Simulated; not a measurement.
Run report: SiNH5ClF, geometry relaxation

The run: geometry relaxation of SiNH5ClF. Method and program: RKS B3LYP/def2-SVP.

The input holds or restrains some coordinates. It belongs to a series of runs on one base structure; here: pulled along the bonds that form and break, towards end B. Figures and captions count atoms from 1; the log counts them from 0 in places.

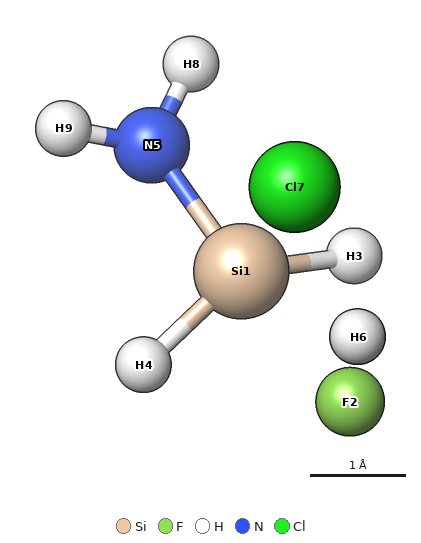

Figure 1. The starting structure (ball-and-stick view, seen at a tilt; atoms are numbered from 1 in the order of the input).

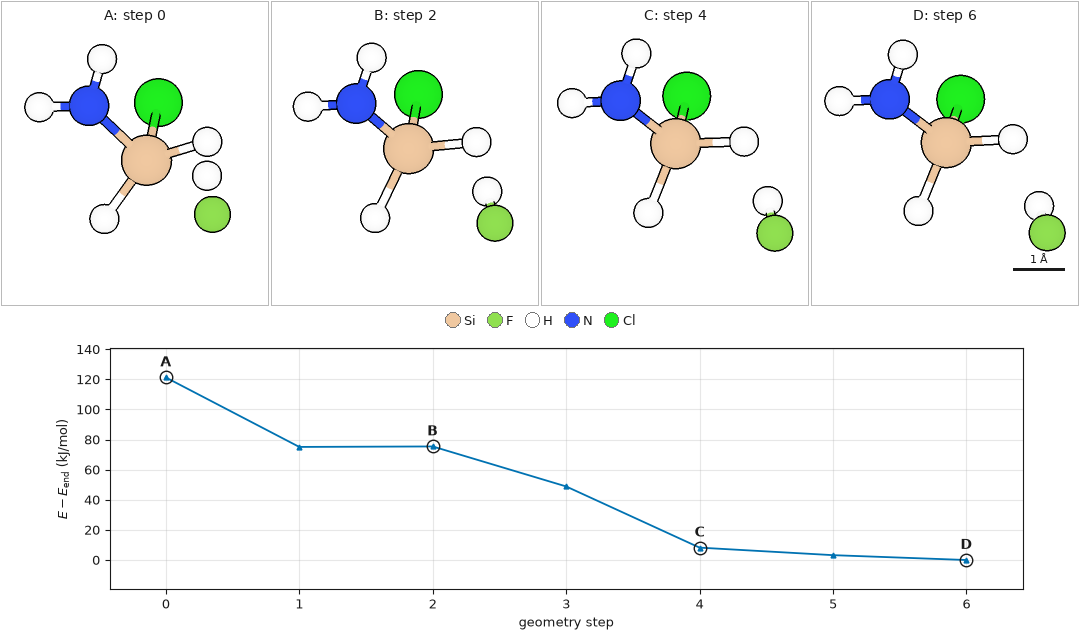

Figure 2. Frames of the restrained relaxation (ball-and-stick view, seen at a tilt) above the curves, on which the letters mark them (the first geometry is step 0 here and step 1 in the log).

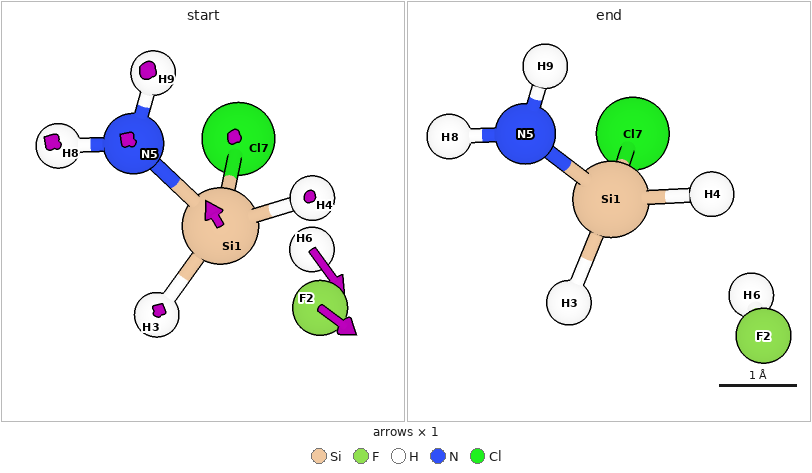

Figure 3. Before (left) and after (right) the restrained relaxation, at one scale (ball-and-stick view, seen at a tilt). The pink arrows give the displacements, at true length. H6 moves most after the best rigid fit: 0.76 Å. Largest moves by element: H 0.76 Å, F 0.70 Å, Si 0.41 Å, N 0.29 Å, Cl 0.24 Å. Among the contacts that change: Si1–Cl7 2.491 → 2.130 Å, F2–H6 1.197 → 0.912 Å, Si1–H3 1.447 → 1.480 Å. New bonds form: F2–H6 (1.20 → 0.91 Å). Among the angles that change: H3–Si1–H4 139.3° → 116.7°, N5–Si1–Cl7 97.9° → 113.6°, H3–Si1–N5 100.7° → 108.0°. Over 6 geometry steps the energy falls by 121.3 kJ/mol. Largest force component: 1.9 eV/Å at the start, 0.77 eV/Å at the end. (Atoms are counted from 1 in the order of the input.)

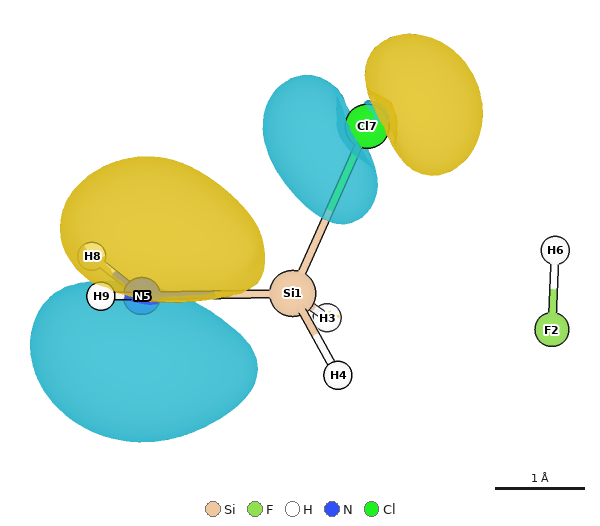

Figure 4. One frontier orbital at ±0.1 Å⁻³ᐟ² (yellow and cyan are the two phases), seen at a tilt. The HOMO, at −7.49 eV.

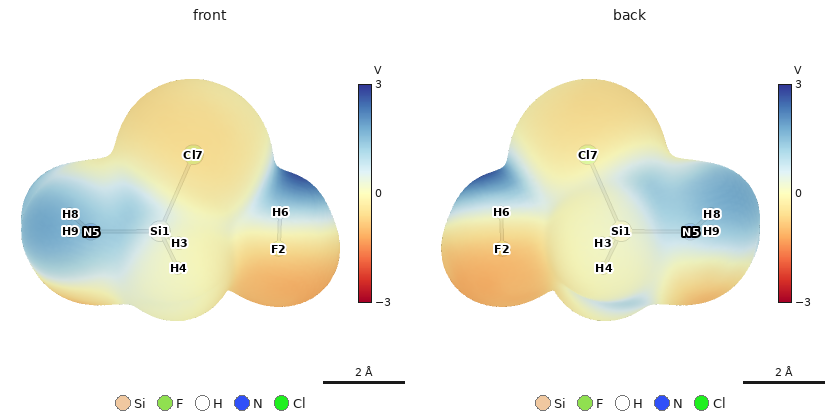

Figure 5. The electrostatic potential painted on the density surface at 0.002 e/bohr³, seen face on and from behind; red is negative and blue positive.

The input that produced these results follows, with the program's output.

### Input file
```yaml
crystal:
  periodic: [false, false, false]
  atoms:
    - { symbol: Si, position_ang: [0.2398, -0.2721, 0.2874] }
    - { symbol: F, position_ang: [2.1176, 0.3949, 0.0652] }
    - { symbol: H, position_ang: [0.7767, -1.4165, -0.4164] }
    - { symbol: H, position_ang: [0.3686, 0.3862, 1.5688] }
    - { symbol: "N", position_ang: [-1.4346, -0.6537, 0.2864] }
    - { symbol: H, position_ang: [1.7499, 1.2208, -0.719] }
    - { symbol: Cl, position_ang: [0.1657, 1.5976, -1.3567] }
    - { symbol: H, position_ang: [-1.8652, -1.1932, -0.4477] }
    - { symbol: H, position_ang: [-2.1185, -0.0639, 0.7319] }
basis:
  gaussian: { orbitals: def2-SVP }
hamiltonian:
  xc: b3lyp
relax:
  f_tol: 0.15
  max_steps: 25
  restrain:
    - { distance: [0, 6], at: 2.13, k: 30.0 }
    - { distance: [5, 1], at: 0.88, k: 30.0 }
    - { distance: [0, 1], at: 2.98, k: 30.0 }
    - { distance: [5, 6], at: 2.63, k: 30.0 }
output:
  orbitals: {}
```

Launched with:
```bash
dft run input.yaml --threads 2 --pin off --max-ram 3072MiB --backend cpu --events-out ev --progress --plain --runs-dir out
```

### Log
```
The last accepted step is kept in [file] (removed where the run ends without a failure and the disk answers)
Engine: dft, aarch64-unknown-linux-gnu
Functional definition: B3LYP
  parameter a0 = 0.2
  parameter ax = 0.72
  parameter ac = 0.81
  exchange = (1 - a0 - ax)*slater_x + ax*b88_x + a0*exact_x
  correlation = (1 - ac)*vwn_rpa_c + ac*lyp_c
921 factors; integrals over basis functions are off by at most 3.9e-4 eV
mean field evaluation 1: about -24673.7105 eV, gradient 6.0e1 eV
mean field evaluation 2: about -24655.0652 eV, gradient 1.0e2 eV
mean field evaluation 4: about -24680.5440 eV, gradient 5.0e0 eV
mean field evaluation 8: about -24680.5985 eV, gradient 5.0e-1 eV
mean field evaluation 16: about -24680.5990 eV, gradient 4.2e-5 eV
mean field -24680.59899059 eV, -906.9952837932 hartree, gradient 4.2e-5 eV, S^2 0.000000; 0 other end points of the search recorded, 0 dependent functions left out
the calculation of the forces begins
reference -24680.59922083 eV, -906.9952922544 hartree; 26, 26 occupied and 63, 63 virtual orbitals, 921 factors
relax step   1: F+E_penalty+E_count = -24680.59899059 eV  Δ(F+E_penalty+E_count) = +0.000e0 eV  max|allowed force component| = 1.942e0 eV/Å  E_restraint = 29.36261044 eV  max|allowed force component, restraints' pulls added| = 2.854e1 eV/Å  Δτ_max = 0.0000 Å  (27 SCF iters, accepted)
  distance Si 0 - Cl 6 = 2.4908 Å
  distance H 5 - F 1 = 1.1968 Å
  distance Si 0 - F 1 = 2.0051 Å
  distance H 5 - Cl 6 = 1.7488 Å
these checks for a lower state are left out or cut short: starts, cluster_reference, orbital_swaps, neighbouring_geometries, increment
921 factors; integrals over basis functions are off by at most 4.3e-4 eV
mean field -24681.07741731 eV, -907.0128656509 hartree, gradient 6.0e-6 eV, S^2 0.000000; 0 other end points of the search recorded, 0 dependent functions left out
the calculation of the forces begins
reference -24681.07764538 eV, -907.0128740323 hartree; 26, 26 occupied and 63, 63 virtual orbitals, 921 factors
relax step   2: F+E_penalty+E_count = -24681.07741731 eV  Δ(F+E_penalty+E_count) = -4.784e-1 eV  max|allowed force component| = 2.006e0 eV/Å  E_restraint = 13.27707563 eV  max|allowed force component, restraints' pulls added| = 1.849e1 eV/Å  Δτ_max = 0.1948 Å  (32 SCF iters, accepted)
  distance Si 0 - Cl 6 = 2.4085 Å
  distance H 5 - F 1 = 1.0330 Å
  distance Si 0 - F 1 = 2.2965 Å
  distance H 5 - Cl 6 = 2.0670 Å
these checks for a lower state are left out or cut short: starts, cluster_reference, orbital_swaps, neighbouring_geometries, increment
921 factors; integrals over basis functions are off by at most 5.1e-4 eV
mean field evaluation 32: about -24681.0741 eV, gradient 1.7e-5 eV
mean field -24681.07412585 eV, -907.0127446922 hartree, gradient 1.7e-5 eV, S^2 0.000000; 0 other end points of the search recorded, 0 dependent functions left out
the calculation of the forces begins
reference -24681.07435380 eV, -907.0127530690 hartree; 26, 26 occupied and 63, 63 virtual orbitals, 921 factors
relax step   3: F+E_penalty+E_count = -24681.07412585 eV  Δ(F+E_penalty+E_count) = +3.291e-3 eV  max|allowed force component| = 5.117e0 eV/Å  E_restraint = 3.63946398 eV  max|allowed force component, restraints' pulls added| = 1.208e1 eV/Å  Δτ_max = 0.1950 Å  (27 SCF iters, accepted)
  distance Si 0 - Cl 6 = 2.2912 Å
  distance H 5 - F 1 = 0.8900 Å
  distance Si 0 - F 1 = 2.6043 Å
  distance H 5 - Cl 6 = 2.3554 Å
these checks for a lower state are left out or cut short: starts, cluster_reference, orbital_swaps, neighbouring_geometries, increment
921 factors; integrals over basis functions are off by at most 5.1e-4 eV
mean field -24681.34947505 eV, -907.0228635887 hartree, gradient 2.6e-5 eV, S^2 0.000000; 0 other end points of the search recorded, 0 dependent functions left out
the calculation of the forces begins
reference -24681.34970455 eV, -907.0228720224 hartree; 26, 26 occupied and 63, 63 virtual orbitals, 921 factors
relax step   4: F+E_penalty+E_count = -24681.34947505 eV  Δ(F+E_penalty+E_count) = -2.753e-1 eV  max|allowed force component| = 3.938e0 eV/Å  E_restraint = 0.44972061 eV  max|allowed force component, restraints' pulls added| = 5.097e0 eV/Å  Δτ_max = 0.1954 Å  (27 SCF iters, accepted)
  distance Si 0 - Cl 6 = 2.1812 Å
  distance H 5 - F 1 = 0.8918 Å
  distance Si 0 - F 1 = 2.8423 Å
  distance H 5 - Cl 6 = 2.5391 Å
these checks for a lower state are left out or cut short: starts, cluster_reference, orbital_swaps, neighbouring_geometries, increment
922 factors; integrals over basis functions are off by at most 5.2e-4 eV
mean field -24681.77079884 eV, -907.0383469522 hartree, gradient 1.0e-5 eV, S^2 0.000000; 0 other end points of the search recorded, 0 dependent functions left out
the calculation of the forces begins
reference -24681.77102979 eV, -907.0383554395 hartree; 26, 26 occupied and 63, 63 virtual orbitals, 922 factors
relax step   5: F+E_penalty+E_count = -24681.77079884 eV  Δ(F+E_penalty+E_count) = -4.213e-1 eV  max|allowed force component| = 1.508e0 eV/Å  E_restraint = 0.02163258 eV  max|allowed force component, restraints' pulls added| = 1.604e0 eV/Å  Δτ_max = 0.1945 Å  (28 SCF iters, accepted)
  distance Si 0 - Cl 6 = 2.1305 Å
  distance H 5 - F 1 = 0.9176 Å
  distance Si 0 - F 1 = 2.9833 Å
  distance H 5 - Cl 6 = 2.6258 Å
these checks for a lower state are left out or cut short: starts, cluster_reference, orbital_swaps, neighbouring_geometries, increment
921 factors; integrals over basis functions are off by at most 5.2e-4 eV
mean field -24681.82267722 eV, -907.0402534475 hartree, gradient 4.9e-5 eV, S^2 0.000000; 0 other end points of the search recorded, 0 dependent functions left out
the calculation of the forces begins
reference -24681.82291078 eV, -907.0402620309 hartree; 26, 26 occupied and 63, 63 virtual orbitals, 921 factors
relax step   6: F+E_penalty+E_count = -24681.82267722 eV  Δ(F+E_penalty+E_count) = -5.188e-2 eV  max|allowed force component| = 9.677e-1 eV/Å  E_restraint = 0.01765226 eV  max|allowed force component, restraints' pulls added| = 8.678e-1 eV/Å  Δτ_max = 0.2000 Å  (29 SCF iters, accepted)
  distance Si 0 - Cl 6 = 2.1294 Å
  distance H 5 - F 1 = 0.9139 Å
  distance Si 0 - F 1 = 2.9835 Å
  distance H 5 - Cl 6 = 2.6258 Å
these checks for a lower state are left out or cut short: starts, cluster_reference, orbital_swaps, neighbouring_geometries, increment
922 factors; integrals over basis functions are off by at most 5.2e-4 eV
mean field -24681.85608555 eV, -907.0414811810 hartree, gradient 9.6e-6 eV, S^2 0.000000; 0 other end points of the search recorded, 0 dependent functions left out
the calculation of the forces begins
reference -24681.85631799 eV, -907.0414897229 hartree; 26, 26 occupied and 63, 63 virtual orbitals, 922 factors
relax step   7: F+E_penalty+E_count = -24681.85608555 eV  Δ(F+E_penalty+E_count) = -3.341e-2 eV  max|allowed force component| = 7.684e-1 eV/Å  E_restraint = 0.01675823 eV  max|allowed force component, restraints' pulls added| = 1.360e-1 eV/Å  Δτ_max = 0.1591 Å  (28 SCF iters, accepted)
  distance Si 0 - Cl 6 = 2.1296 Å
  distance H 5 - F 1 = 0.9125 Å
  distance Si 0 - F 1 = 2.9849 Å
  distance H 5 - Cl 6 = 2.6239 Å
922 factors; integrals over basis functions are off by at most 5.2e-4 eV
mean field evaluation 64: about -24681.6433 eV, gradient 9.0e0 eV
mean field -24681.85608555 eV, -907.0414811810 hartree, gradient 9.6e-6 eV, S^2 0.000000; 1 other end points of the search recorded, 0 dependent functions left out
the calculation of the forces begins
reference -24681.85631799 eV, -907.0414897229 hartree; 26, 26 occupied and 63, 63 virtual orbitals, 922 factors
Total energy: -24681.85631799 eV, -907.0414897229 hartree
Atom 0 at    -0.111012    -0.139864     0.110423 Å, force    -0.043323    -0.053272    -0.034533 eV/Å
Atom 1 at     2.772531     0.628813     0.047583 Å, force     0.407961    -0.604717     0.729460 eV/Å
Atom 2 at     0.732198    -1.214019    -0.460905 Å, force    -0.017585     0.028473     0.029754 eV/Å
Atom 3 at     0.324802     0.430197     1.401152 Å, force     0.019238     0.000738     0.012245 eV/Å
Atom 4 at    -1.692576    -0.768558     0.330671 Å, force     0.135050     0.044311     0.074532 eV/Å
Atom 5 at     2.505249     1.188789    -0.621468 Å, force    -0.447386     0.647327    -0.768364 eV/Å
Atom 6 at    -0.016893     1.459559    -1.292500 Å, force     0.131484    -0.016291     0.031016 eV/Å
Atom 7 at    -2.135602    -1.335284    -0.380575 Å, force    -0.081633    -0.101927    -0.135985 eV/Å
Atom 8 at    -2.378698    -0.249532     0.865519 Å, force    -0.103808     0.055359     0.061874 eV/Å
Dipole moment:    -0.403749    -0.081576    -0.047980 e Å
```

### Trajectory as extended XYZ (Å, eV, eV/Å), 7 frames, from step=1 to step=7
```
9
Properties=species:S:1:pos:R:3:forces:R:3 step=1 energy=-24680.59899
Si    0.2398   -0.2721    0.2874   -0.8261   0.8195  -0.8574
F     2.1176    0.3949    0.0652   -0.2412   1.9424  -1.7394
H     0.7767   -1.4165   -0.4164    0.2748  -0.5824  -0.0628
H     0.3686    0.3862    1.5688    0.1390   0.0412   0.6416
N    -1.4346   -0.6537    0.2864    0.2177  -0.2298   0.2049
H     1.7499    1.2208   -0.7190   -0.1793  -1.6132   1.3571
Cl    0.1657    1.5976   -1.3567    0.9629  -0.4456   0.5558
H    -1.8652   -1.1932   -0.4477   -0.0989  -0.2231  -0.3371
H    -2.1185   -0.0639    0.7319   -0.2490   0.2910   0.2373
9
Properties=species:S:1:pos:R:3:forces:R:3 step=2 energy=-24681.07742
Si    0.1213   -0.2463    0.2420    1.2585   1.3186  -0.9094
F     2.2906    0.4761    0.0274   -0.5986   2.0062  -1.8472
H     0.7706   -1.4136   -0.4136    0.1235   0.2770   0.2154
H     0.3640    0.3829    1.5654    0.2341  -0.1532  -0.2067
N    -1.4687   -0.6658    0.2906   -1.4721  -0.8405   0.4289
H     1.9150    1.1683   -0.6411    0.7544  -1.6763   1.5872
Cl    0.0130    1.5568   -1.3512    0.7391  -0.9114   0.9117
H    -1.8751   -1.1974   -0.4537   -0.4252  -0.3541  -0.4639
H    -2.1307   -0.0608    0.7342   -0.6136   0.3336   0.2840
9
Properties=species:S:1:pos:R:3:forces:R:3 step=3 energy=-24681.07413
Si   -0.0147   -0.2164    0.1896    5.1169   1.8242  -0.5889
F     2.4642    0.5570   -0.0092    1.4777  -1.7485   1.7872
H     0.7694   -1.3966   -0.4068   -0.3132   0.9253   0.3329
H     0.3681    0.3780    1.5494   -0.0246  -0.2777  -0.9204
N    -1.5167   -0.6885    0.3016   -3.7854  -1.7251   0.7810
H     2.0862    1.1304   -0.5752   -1.2511   2.0141  -1.9739
Cl   -0.1156    1.4988   -1.3262    0.6670  -0.8561   0.8447
H    -1.8910   -1.2050   -0.4615   -0.8304  -0.5025  -0.5902
H    -2.1497   -0.0575    0.7383   -1.0569   0.3463   0.3276
9
Properties=species:S:1:pos:R:3:forces:R:3 step=4 energy=-24681.34947
Si   -0.0712   -0.1885    0.1549    3.9383   0.9565  -0.0687
F     2.6552    0.5983   -0.0084    1.3116  -1.4728   1.5174
H     0.7586   -1.3563   -0.3984   -0.3358   0.9016   0.1983
H     0.3684    0.3722    1.5103   -0.0845  -0.1592  -0.8948
N    -1.5807   -0.7215    0.3189   -2.4637  -1.3745   0.7668
H     2.2105    1.1403   -0.5595   -1.2657   1.6651  -1.6744
Cl   -0.2022    1.4385   -1.2920    0.7186  -0.3154   0.3818
H    -1.9377   -1.2217   -0.4702   -0.8397  -0.3290  -0.3696
H    -2.2007   -0.0613    0.7444   -0.9790   0.1278   0.1432
9
Properties=species:S:1:pos:R:3:forces:R:3 step=5 energy=-24681.77080
Si   -0.1161   -0.1840    0.1456    1.5077   0.3436  -0.0388
F     2.7582    0.6032    0.0069    0.3515  -0.4141   0.4264
H     0.7465   -1.2588   -0.4290   -0.1540   0.1989   0.0891
H     0.3694    0.4055    1.4273   -0.0889  -0.0943  -0.2061
N    -1.6672   -0.7855    0.3600   -0.5616  -0.3398   0.2434
H     2.3924    1.2062   -0.5800   -0.3900   0.4919  -0.5007
Cl   -0.1340    1.4121   -1.2654    0.3100   0.0413   0.0099
H    -2.0408   -1.2779   -0.4422   -0.4824  -0.0668   0.0155
H    -2.3083   -0.1207    0.7767   -0.4923  -0.1606  -0.0388
9
Properties=species:S:1:pos:R:3:forces:R:3 step=6 energy=-24681.82268
Si   -0.0716   -0.1671    0.1264   -0.9677  -0.0534   0.1610
F     2.7594    0.7744    0.1103    0.3515  -0.3818   0.7603
H     0.7357   -1.2533   -0.4665    0.0835   0.0252   0.0178
H     0.3593    0.3781    1.4331    0.0628  -0.0352  -0.0917
N    -1.6902   -0.7778    0.3479    0.2576   0.0936  -0.1521
H     2.4879    1.0942   -0.7016   -0.3894   0.4306  -0.8219
Cl   -0.0526    1.4448   -1.2651    0.2743  -0.0717   0.0331
H    -2.1428   -1.2918   -0.4098    0.1373   0.0691   0.1230
H    -2.3851   -0.2015    0.8252    0.1900  -0.0764  -0.0295
9
Properties=species:S:1:pos:R:3:forces:R:3 step=7 energy=-24681.85609
Si   -0.1110   -0.1399    0.1104   -0.0433  -0.0533  -0.0345
F     2.7725    0.6288    0.0476    0.4080  -0.6047   0.7295
H     0.7322   -1.2140   -0.4609   -0.0176   0.0285   0.0298
H     0.3248    0.4302    1.4012    0.0192   0.0007   0.0122
N    -1.6926   -0.7686    0.3307    0.1351   0.0443   0.0745
H     2.5052    1.1888   -0.6215   -0.4474   0.6473  -0.7684
Cl   -0.0169    1.4596   -1.2925    0.1315  -0.0163   0.0310
H    -2.1356   -1.3353   -0.3806   -0.0816  -0.1019  -0.1360
H    -2.3787   -0.2495    0.8655   -0.1038   0.0554   0.0619
```

### Summary

```csv
quantity,value
outcome,converged under the restraints of the input
total energy,−24681.8563 eV
mean-field energy,−24681.8563 eV
"largest force (length of the vector) at the end, held atoms and coordinates included",1.100 eV/Å
hardware,"2 threads of Arm Neoverse V1, 24 GiB of memory available, shared host"
wall time,22 s (CPU time 36 s)
peak memory,0.17 GiB
```
